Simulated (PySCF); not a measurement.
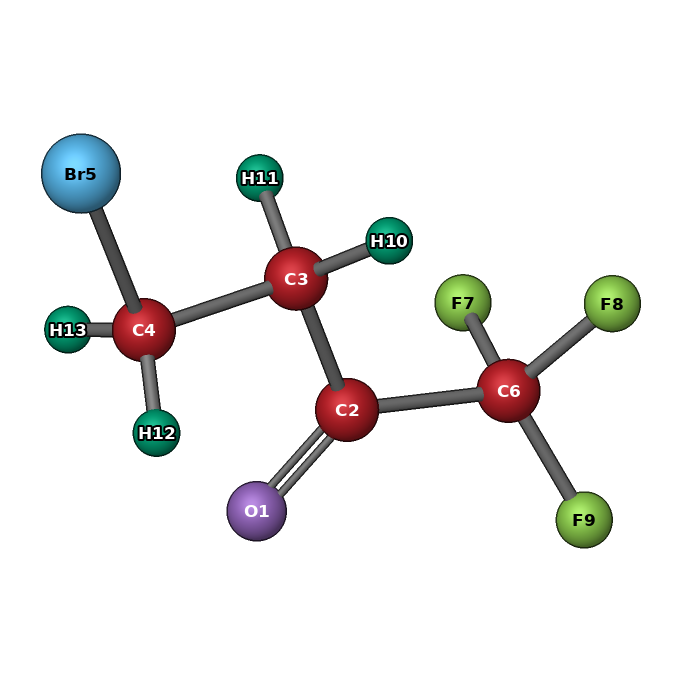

The questions are on isotropic NMR shieldings of the F atoms. Geometry: a frame of a GFN2-xTB molecular-dynamics simulation, not a minimum. Method: GIAO PBE0/pcSseg-1 NMR shielding, non-relativistic, gas phase (PySCF 2.14.0).

Give the isotropic NMR shieldings of the F atoms atom by atom.

```json
{"atom": "F7", "σ (ppm)": "238.0"}
{"atom": "F8", "σ (ppm)": "257.5"}
{"atom": "F9", "σ (ppm)": "257.1"}
```

Time and hardware: the PBE0/pcSseg-1 NMR shielding run behind this (13 atoms in its input) took 88 s of wall time on one thread (processor not recorded).
